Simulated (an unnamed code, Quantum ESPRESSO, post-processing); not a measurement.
# Band offsets of the BAs/BeS(110) superlattice, 5 + 5 layers, a = 4.748 Å, part 6 of 7

Aim: valence and conduction offsets of the BAs/BeS(110) superlattice, 5 + 5 layers, a = 4.748 Å from the line-up of mean potentials.

Quantum ESPRESSO 7.5; plane-wave DFT, LDA, GBRV ultrasoft pseudopotentials; cross-check by the unnamed code with PAW datasets.

So far. Step 10 (Macroscopic average of bulk BeS): In a crystal the running mean should be flat; that of average.x keeps a ripple of 0.22 eV. The line-up therefore uses an exact Fourier window on the same potential. Step 11 (SCF with pw.x of the superlattice): The run needed 11 iterations to bring the estimated error under 1e-07 Ry; the largest force on any atom, held or free, is 1.19 eV/Å.

**14. Projected density of states**

Projections on atomic orbitals tell which layers and orbitals hold the states near the zero of energy.

Input file pdos.in:

```
&projwfc
  prefix = 'ab'
  outdir = './out'
  filpdos = 'pdos'
  Emin = 5.742
  Emax = 12.742
  DeltaE = 0.05
  ngauss = 0
  degauss = 0.006
/
```

Run with:

```console
$ OMP_NUM_THREADS=1 mpirun -n 4 projwfc.x -in pdos.in > pdos.out
```

Numbers of over 12 decimals in the logs are rounded to 6 here.

The program printed:

```text
[banner, memory and clock lines left out]
Program PROJWFC v.7.5 starts

          URL

     ./out/ab.save/

     IMPORTANT: XC functional enforced from input :
     Exchange-correlation= PZ
                           (   1   1   0   0   0   0   0)
     Any further DFT definition will be discarded
     Please, verify this is what you really want

     Gaussian broadening (read from input): ngauss,degauss=   0    0.006000

     Calling projwave ....
     one sub-group per band group will be used

     linear algebra parallelized on   4 procs

  Problem Sizes
  natomwfc =           85
  nx       =           43
  nbnd     =           54
  nkstot   =           20
  npwx     =         2001
  nkb      =          290

     Atomic states used for projection
     (read from pseudopotential files):

     state #   1: atom   1 (B  ), wfc  1 (l=0 m= 1)
     state #   2: atom   1 (B  ), wfc  2 (l=1 m= 1)
     state #   3: atom   1 (B  ), wfc  2 (l=1 m= 2)
     state #   4: atom   1 (B  ), wfc  2 (l=1 m= 3)
     state #   5: atom   2 (As ), wfc  1 (l=0 m= 1)
     state #   6: atom   2 (As ), wfc  2 (l=1 m= 1)
     state #   7: atom   2 (As ), wfc  2 (l=1 m= 2)
     state #   8: atom   2 (As ), wfc  2 (l=1 m= 3)
     state #   9: atom   3 (B  ), wfc  1 (l=0 m= 1)
     state #  10: atom   3 (B  ), wfc  2 (l=1 m= 1)
     state #  11: atom   3 (B  ), wfc  2 (l=1 m= 2)
     state #  12: atom   3 (B  ), wfc  2 (l=1 m= 3)
     state #  13: atom   4 (As ), wfc  1 (l=0 m= 1)
     state #  14: atom   4 (As ), wfc  2 (l=1 m= 1)
     state #  15: atom   4 (As ), wfc  2 (l=1 m= 2)
     state #  16: atom   4 (As ), wfc  2 (l=1 m= 3)
     state #  17: atom   5 (B  ), wfc  1 (l=0 m= 1)
     state #  18: atom   5 (B  ), wfc  2 (l=1 m= 1)
     state #  19: atom   5 (B  ), wfc  2 (l=1 m= 2)
     state #  20: atom   5 (B  ), wfc  2 (l=1 m= 3)
     state #  21: atom   6 (As ), wfc  1 (l=0 m= 1)
     state #  22: atom   6 (As ), wfc  2 (l=1 m= 1)
     state #  23: atom   6 (As ), wfc  2 (l=1 m= 2)
     state #  24: atom   6 (As ), wfc  2 (l=1 m= 3)
     state #  25: atom   7 (B  ), wfc  1 (l=0 m= 1)
     state #  26: atom   7 (B  ), wfc  2 (l=1 m= 1)
     state #  27: atom   7 (B  ), wfc  2 (l=1 m= 2)
     state #  28: atom   7 (B  ), wfc  2 (l=1 m= 3)
     state #  29: atom   8 (As ), wfc  1 (l=0 m= 1)
     state #  30: atom   8 (As ), wfc  2 (l=1 m= 1)
     state #  31: atom   8 (As ), wfc  2 (l=1 m= 2)
     state #  32: atom   8 (As ), wfc  2 (l=1 m= 3)
     state #  33: atom   9 (B  ), wfc  1 (l=0 m= 1)
     state #  34: atom   9 (B  ), wfc  2 (l=1 m= 1)
     state #  35: atom   9 (B  ), wfc  2 (l=1 m= 2)
     state #  36: atom   9 (B  ), wfc  2 (l=1 m= 3)
     state #  37: atom  10 (As ), wfc  1 (l=0 m= 1)
     state #  38: atom  10 (As ), wfc  2 (l=1 m= 1)
     state #  39: atom  10 (As ), wfc  2 (l=1 m= 2)
     state #  40: atom  10 (As ), wfc  2 (l=1 m= 3)
     state #  41: atom  11 (Be ), wfc  1 (l=0 m= 1)
     state #  42: atom  11 (Be ), wfc  2 (l=0 m= 1)
     state #  43: atom  11 (Be ), wfc  3 (l=1 m= 1)
     state #  44: atom  11 (Be ), wfc  3 (l=1 m= 2)
     state #  45: atom  11 (Be ), wfc  3 (l=1 m= 3)
     state #  46: atom  12 (S  ), wfc  1 (l=0 m= 1)
     state #  47: atom  12 (S  ), wfc  2 (l=1 m= 1)
     state #  48: atom  12 (S  ), wfc  2 (l=1 m= 2)
     state #  49: atom  12 (S  ), wfc  2 (l=1 m= 3)
     state #  50: atom  13 (Be ), wfc  1 (l=0 m= 1)
     state #  51: atom  13 (Be ), wfc  2 (l=0 m= 1)
     state #  52: atom  13 (Be ), wfc  3 (l=1 m= 1)
     state #  53: atom  13 (Be ), wfc  3 (l=1 m= 2)
     state #  54: atom  13 (Be ), wfc  3 (l=1 m= 3)
     state #  55: atom  14 (S  ), wfc  1 (l=0 m= 1)
     state #  56: atom  14 (S  ), wfc  2 (l=1 m= 1)
     state #  57: atom  14 (S  ), wfc  2 (l=1 m= 2)
     state #  58: atom  14 (S  ), wfc  2 (l=1 m= 3)
     state #  59: atom  15 (Be ), wfc  1 (l=0 m= 1)
     state #  60: atom  15 (Be ), wfc  2 (l=0 m= 1)
     state #  61: atom  15 (Be ), wfc  3 (l=1 m= 1)
     state #  62: atom  15 (Be ), wfc  3 (l=1 m= 2)
     state #  63: atom  15 (Be ), wfc  3 (l=1 m= 3)
     state #  64: atom  16 (S  ), wfc  1 (l=0 m= 1)
     state #  65: atom  16 (S  ), wfc  2 (l=1 m= 1)
     state #  66: atom  16 (S  ), wfc  2 (l=1 m= 2)
     state #  67: atom  16 (S  ), wfc  2 (l=1 m= 3)
     state #  68: atom  17 (Be ), wfc  1 (l=0 m= 1)
     state #  69: atom  17 (Be ), wfc  2 (l=0 m= 1)
     state #  70: atom  17 (Be ), wfc  3 (l=1 m= 1)
     state #  71: atom  17 (Be ), wfc  3 (l=1 m= 2)
     state #  72: atom  17 (Be ), wfc  3 (l=1 m= 3)
     state #  73: atom  18 (S  ), wfc  1 (l=0 m= 1)
     state #  74: atom  18 (S  ), wfc  2 (l=1 m= 1)
     state #  75: atom  18 (S  ), wfc  2 (l=1 m= 2)
     state #  76: atom  18 (S  ), wfc  2 (l=1 m= 3)
     state #  77: atom  19 (Be ), wfc  1 (l=0 m= 1)
     state #  78: atom  19 (Be ), wfc  2 (l=0 m= 1)
     state #  79: atom  19 (Be ), wfc  3 (l=1 m= 1)
     state #  80: atom  19 (Be ), wfc  3 (l=1 m= 2)
     state #  81: atom  19 (Be ), wfc  3 (l=1 m= 3)
     state #  82: atom  20 (S  ), wfc  1 (l=0 m= 1)
     state #  83: atom  20 (S  ), wfc  2 (l=1 m= 1)
     state #  84: atom  20 (S  ), wfc  2 (l=1 m= 2)
     state #  85: atom  20 (S  ), wfc  2 (l=1 m= 3)

[... projections of each state ...]
Lowdin Charges:

     Atom #   1: total charge =   3.4755, s =  0.9168,
     Atom #   1: total charge =   3.4755, p =  2.5587, pz=  0.7828, px=  0.8515, py=  0.9243,
     Atom #   2: total charge =   4.4629, s =  1.2238,
     Atom #   2: total charge =   4.4629, p =  3.2391, pz=  1.1529, px=  1.0782, py=  1.0079,
     Atom #   3: total charge =   3.6083, s =  0.9100,
     Atom #   3: total charge =   3.6083, p =  2.6983, pz=  0.8944, px=  0.8987, py=  0.9053,
     Atom #   4: total charge =   4.3448, s =  1.2533,
     Atom #   4: total charge =   4.3448, p =  3.0915, pz=  1.0331, px=  1.0274, py=  1.0310,
     Atom #   5: total charge =   3.6150, s =  0.9129,
     Atom #   5: total charge =   3.6150, p =  2.7021, pz=  0.8951, px=  0.8962, py=  0.9108,
     Atom #   6: total charge =   4.3460, s =  1.2541,
     Atom #   6: total charge =   4.3460, p =  3.0919, pz=  1.0349, px=  1.0329, py=  1.0241,
     Atom #   7: total charge =   3.6083, s =  0.9100,
     Atom #   7: total charge =   3.6083, p =  2.6983, pz=  0.8944, px=  0.8987, py=  0.9053,
     Atom #   8: total charge =   4.3448, s =  1.2533,
     Atom #   8: total charge =   4.3448, p =  3.0915, pz=  1.0331, px=  1.0274, py=  1.0310,
     Atom #   9: total charge =   3.4755, s =  0.9168,
     Atom #   9: total charge =   3.4755, p =  2.5587, pz=  0.7828, px=  0.8515, py=  0.9243,
     Atom #  10: total charge =   4.4629, s =  1.2238,
     Atom #  10: total charge =   4.4629, p =  3.2391, pz=  1.1529, px=  1.0782, py=  1.0079,
     Atom #  11: total charge =   4.3619, s =  2.5895,
     Atom #  11: total charge =   4.3619, p =  1.7725, pz=  0.6402, px=  0.5883, py=  0.5439,
     Atom #  12: total charge =   5.6440, s =  1.3880,
     Atom #  12: total charge =   5.6440, p =  4.2560, pz=  1.3590, px=  1.4196, py=  1.4774,
     Atom #  13: total charge =   4.2366, s =  2.5737,
     Atom #  13: total charge =   4.2366, p =  1.6629, pz=  0.5581, px=  0.5508, py=  0.5540,
     Atom #  14: total charge =   5.7397, s =  1.3627,
     Atom #  14: total charge =   5.7397, p =  4.3770, pz=  1.4606, px=  1.4578, py=  1.4586,
     Atom #  15: total charge =   4.2338, s =  2.5706,
     Atom #  15: total charge =   4.2338, p =  1.6632, pz=  0.5583, px=  0.5546, py=  0.5503,
     Atom #  16: total charge =   5.7438, s =  1.3625,
     Atom #  16: total charge =   5.7438, p =  4.3813, pz=  1.4573, px=  1.4615, py=  1.4625,
     Atom #  17: total charge =   4.2366, s =  2.5737,
     Atom #  17: total charge =   4.2366, p =  1.6629, pz=  0.5581, px=  0.5508, py=  0.5540,
     Atom #  18: total charge =   5.7397, s =  1.3627,
     Atom #  18: total charge =   5.7397, p =  4.3770, pz=  1.4606, px=  1.4578, py=  1.4586,
     Atom #  19: total charge =   4.3619, s =  2.5895,
     Atom #  19: total charge =   4.3619, p =  1.7725, pz=  0.6402, px=  0.5883, py=  0.5439,
     Atom #  20: total charge =   5.6440, s =  1.3880,
     Atom #  20: total charge =   5.6440, p =  4.2560, pz=  1.3590, px=  1.4196, py=  1.4774,
     Spilling Parameter:   0.0035
```

Read from the output:

* spilling of the projection: 0.0035

The density of states has structure finer than the step of the table below, so its rows give means over 0.25 eV, whole bins alone (the curve runs from -3.00 to 2.45 eV). Peaks (eV: height): -2.850: 7.86, -1.500: 3.21, -1.151: 3.17, 1.450: 6.35, 1.800: 7.95.

Gaussian width 0.006 Ry; cut where the computed bands begin to run out. The density of states by energy, zero at the Fermi level; means over each step:

```csv
energy (eV),density of states (states/eV a cell)
-2.75,6.64
-2.50,5.33
-2.25,5.17
-2.00,3.69
-1.75,2.10
-1.50,2.45
-1.25,2.07
-1.00,1.35
-0.75,0.359
-0.50,0.0949
-0.25,1.7e-5
0.00,0
0.25,4.9e-4
0.50,0.280
0.75,1.38
1.00,1.72
1.25,2.82
1.50,4.88
1.75,5.84
2.00,6.05
2.25,7.56
```

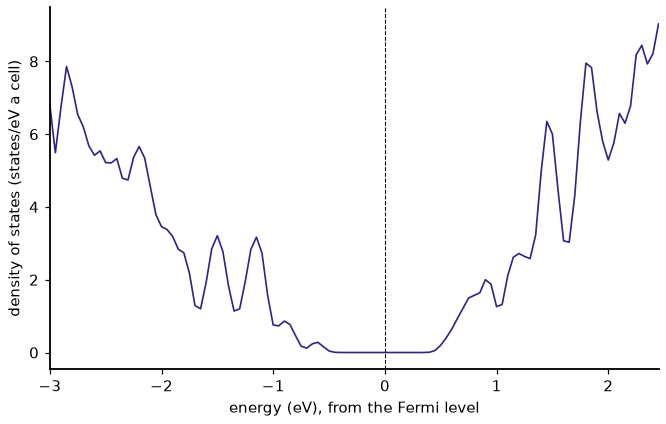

Density of states against energy.

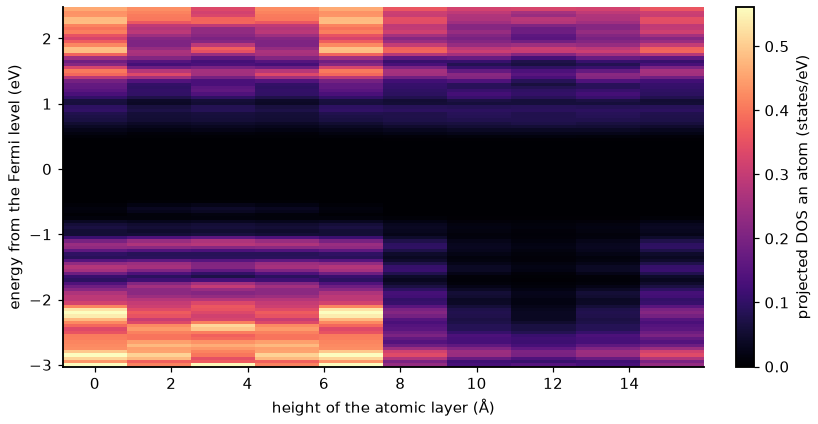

Projected DOS an atom over height of the atomic layer and energy from the Fermi level. Columns are the atomic layers from the bottom up.

Löwdin valence electrons by atom:

```csv
atom,Löwdin valence electrons (e)
B1,3.48
As2,4.46
B3,3.61
As4,4.34
B5,3.62
As6,4.35
B7,3.61
As8,4.34
B9,3.48
As10,4.46
Be11,4.36
S12,5.64
Be13,4.24
S14,5.74
Be15,4.23
S16,5.74
Be17,4.24
S18,5.74
Be19,4.36
S20,5.64
```

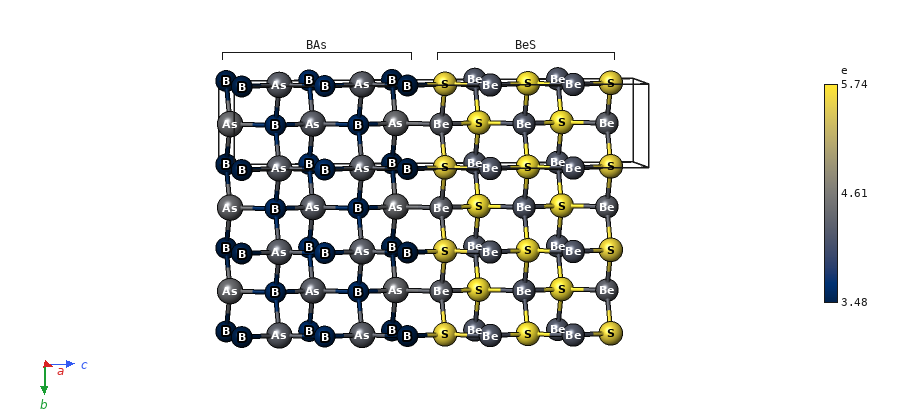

Atoms coloured by Löwdin valence electrons. 1×3×1 cells are drawn. Some periodic images of atoms are drawn too.

The atomic orbitals miss 0.4 % of the occupied states; for empty states the projections can miss much more.

**15. The line-up**

Each edge is taken over its own crystal's mean potential and then placed on the mean potential of those layers in the superlattice:

```csv
crystal,valence top − mean (eV),conduction bottom − mean (eV),mean in the superlattice (eV)
BAs,-4.186,-3.084,12.509
BeS,4.067,6.820,2.293
```

Valence offset = (4.067 + 2.293) − (-4.186 + 12.509) = -1.964 eV; conduction offset = -0.313 eV.

**16. The same in the unnamed code of bulk BAs**

As a check, the same structure is run in the unnamed code.

Level of this step: plane-wave DFT, LDA, unnamed-code PAW (unnamed code).

Input file input.yaml:

```yaml
crystal:
  lattice:
    - [4.748, 0.0, 0.0]
    - [0.0, 3.3573429971, 0.0]
    - [0.0, 0.0, 3.3573429971]
  atoms:
    - { symbol: B, position: [0.0, 0.0, 0.0] }
    - { symbol: As, position: [0.25, 0.5, 0.0] }
    - { symbol: B, position: [0.5, 0.5, 0.5] }
    - { symbol: As, position: [0.75, 0.0, 0.5] }
kpoints:
  mp_grid: { grid: [6, 8, 8] }
hamiltonian:
  xc: lda
scf:
  occupations: { method: fermi_dirac, width: 0.02 }
  convergence: { dr2_threshold: 1.0e-08 }
output:
  eigenvalues: true
checkpoint:
  write: az.a.run
  compress: false
  write_wavefunctions: false
```

Run with:

```console
$ dft run input.yaml --threads 4 --pin off --max-ram 8192MiB --backend cpu --events-out ev --progress --plain --runs-dir out
```

The program printed:

```text
[...]
Crystal: 4 atoms, lattice volume = 53.518 Å³
Basis set: ecut = 420 eV, 1055 PW (Γ)
Bands: 22, of which v1, the nominal top of the filled ones, is band 18 counted from 1 (17 counted from 0)
Symmetry: 16 space group operations
[...]
k-points: 60 of 384 (time reversal used)
[...]
SCF iter   1: F=—  HF=-9847.063570 eV  |F-HF|=—  |Δ(HF+E_count)|=         —  Δρ=7.10e-3  dr2=2.61e-2  ethr=1.77e-3  ⟨swp⟩=6.0  Hψ=5612  notcnv=0
[...]
SCF iter   7: F=-9847.054032 eV  HF=-9847.054032 eV  |F-HF|=2.36e-11  |Δ(HF+E_count)|=  6.40e-10  Δρ=4.97e-7  dr2=4.66e-11  ethr=2.22e-11  ⟨swp⟩=1.0  Hψ=3939  notcnv=0
SCF 1 converged in 7 iterations: F = -9847.054032 eV  dr2 = 4.66e-11
[...]
SCF converged after 7 iterations
Free energy (F): -9847.054032 eV
[...]
Internal energy: -9847.054032 eV  (E = F + TS)
E sigma→0 (E₀):  -9847.054032 eV
Fermi energy:    11.689216 eV
[...]
--- Band table (eV; the first three rows and the last of 60) ---
  k-point 0: bands = [... 14 lower, 6.9881, 11.1333, 11.1335, 11.1335, 12.4583, 12.5440, 14.4100, 14.4101]
  k-point 1: bands = [... 14 lower, 7.1428, 9.8944, 10.3656, 11.0199, 12.6592, 13.8828, 14.5959, 14.6375]
  k-point 2: bands = [... 14 lower, 7.5920, 7.8639, 8.8441, 10.6445, 13.1207, 15.0070, 15.1486, 15.9545]
  k-point 59: bands = [... 14 lower, 5.5252, 5.5252, 5.8266, 5.8266, 16.3392, 16.3392, 17.0892, 17.0892]
```

Elapsed: 1.5 s, on 4 threads; peak memory 0.52 GiB; 5.3 s of CPU time.

Numbers from this step:

| Quantity | Value |
| --- | --- |
| free energy | -9847.0540 eV |
| Fermi energy | 11.69 eV |
| gap by band count | 1.119 eV |
| symmetry operations | 16 |

**17. Cross-check with the unnamed code of bulk BeS**

input.yaml, the sections that differ from step 16:

```yaml
crystal:
  lattice:
    - [4.748, 0.0, 0.0]
    - [0.0, 3.3573429971, 0.0]
    - [0.0, 0.0, 3.3573429971]
  atoms:
    - { symbol: Be, position: [0.0, 0.0, 0.0] }
    - { symbol: S, position: [0.25, 0.5, 0.0] }
    - { symbol: Be, position: [0.5, 0.5, 0.5] }
    - { symbol: S, position: [0.75, 0.0, 0.5] }
checkpoint:
  write: az.b.run
  compress: false
  write_wavefunctions: false
# kpoints, hamiltonian, scf, output: as in step 16
```

The program printed:

```text
[...]
Crystal: 4 atoms, lattice volume = 53.518 Å³
Basis set: ecut = 420 eV, 1055 PW (Γ)
Bands: 12, of which v1, the nominal top of the filled ones, is band 8 counted from 1 (7 counted from 0)
Symmetry: 16 space group operations
[...]
k-points: 60 of 384 (time reversal used)
[...]
SCF iter   1: F=—  HF=-1920.023624 eV  |F-HF|=—  |Δ(HF+E_count)|=         —  Δρ=4.79e-3  dr2=7.53e-3  ethr=1.77e-3  ⟨swp⟩=6.3  Hψ=4975  notcnv=0
[...]
SCF iter   6: F=-1920.021608 eV  HF=-1920.021608 eV  |F-HF|=3.82e-9  |Δ(HF+E_count)|=   9.16e-9  Δρ=2.77e-6  dr2=5.37e-9  ethr=6.25e-11  ⟨swp⟩=3.2  Hψ=2045  notcnv=0
SCF 1 converged in 6 iterations: F = -1920.021608 eV  dr2 = 5.37e-9
[...]
SCF converged after 6 iterations
Free energy (F): -1920.021608 eV
[...]
Internal energy: -1920.021608 eV  (E = F + TS)
E sigma→0 (E₀):  -1920.021608 eV
Fermi energy:    7.299053 eV
[...]
--- Band table (eV; the first three rows and the last of 60) ---
  k-point 0: bands = [... 4 lower, 3.0203, 5.9216, 5.9216, 5.9216, 8.6748, 10.6399, 11.4025, 11.4025]
  k-point 1: bands = [... 4 lower, 3.1461, 5.1081, 5.5392, 5.8677, 9.2456, 11.2976, 11.4724, 11.5514]
  k-point 2: bands = [... 4 lower, 3.5077, 3.5686, 4.6300, 5.6692, 10.0238, 11.8598, 11.9925, 12.4946]
  k-point 59: bands = [... 4 lower, 1.6435, 1.6435, 2.1944, 2.1944, 12.2716, 12.2716, 13.7717, 13.7717]
```

Wall time 0.82 s (4 threads); peak memory 0.48 GiB.

Read from the output:

- free energy: -1920.0216 eV
- Fermi energy: 7.299 eV
- gap by band count: 2.753 eV

**18. Offsets by the unnamed code's align-bands**

Level of this step: band offsets by dft align-bands; plane-wave DFT, LDA, unnamed-code PAW (unnamed code).

Input file align.yaml:

```yaml
offset:
  left:
    bulk: { run: az.a.run }
    window: [1.678671498537, 5.036014495611]
    period: 3.357342997074
  right:
    bulk: { run: az.b.run }
    window: [10.07202899122, 13.42937198829]
    period: 3.357342997074
  interface: { run: relax.run, axis: 3 }
```

Run with:

```console
$ dft align-bands align.yaml -- --threads 4 --pin off
```

The program printed:

```text
valence offset -1.966 eV, conduction offset -0.326 eV (right less left)
  left: levels by lda on the potential of lda; from 1.68 to 5.04 Å its average varies by 0.0102 eV and climbs by -0.0000; the bulk's density to 0.00 %
  right: levels by lda on the potential of lda; from 10.07 to 13.43 Å its average varies by 0.0069 eV and climbs by -0.0000; the bulk's density to 0.00 %
  line-up -1.0354 eV
```

It took 7.9 s on 4 threads.

Read from the output:

- valence offset: -1.966 eV
- conduction offset: -0.3265 eV
- step of the mean potential: -1.035 eV
- first crystal's valence top on the superlattice's zero: 9.496 eV
- first crystal's conduction bottom on that zero: 10.61 eV
- second crystal's valence top on the superlattice's zero: 7.529 eV
- second crystal's conduction bottom on that zero: 10.28 eV

The step of the mean potential differs from pw.x's, since each set of potentials has its own local parts; only the offsets compare.

**19. All levels side by side**

All levels:

```csv
level,valence offset (eV),conduction offset (eV),CPU time (s)
QE LDA GBRV ultrasoft,-1.964,-0.3132,-
unnamed-code LDA PAW,-1.966,-0.3265,57.3
```

The times are CPU seconds on a shared host, for the superlattice and both crystals; the unnamed code's time holds its run of the superlattice.

(Part 6 of 7 ends here.)

[Logs are printed without paths, hosts, clocks, repeated set-up lines and the standing remarks that a program may print on its own settings, such as how far it seeks lower states.]

[Hosts, paths, dates, database ids (printed as entryN), source tags and the programs' standing remarks are cut or masked in the printed files.]

[Maps of the electrostatic potential energy from the unnamed code leave out the sawtooth potential of an applied field or a dipole correction, so their vacuum need not be flat; planar profiles and work functions include it.]
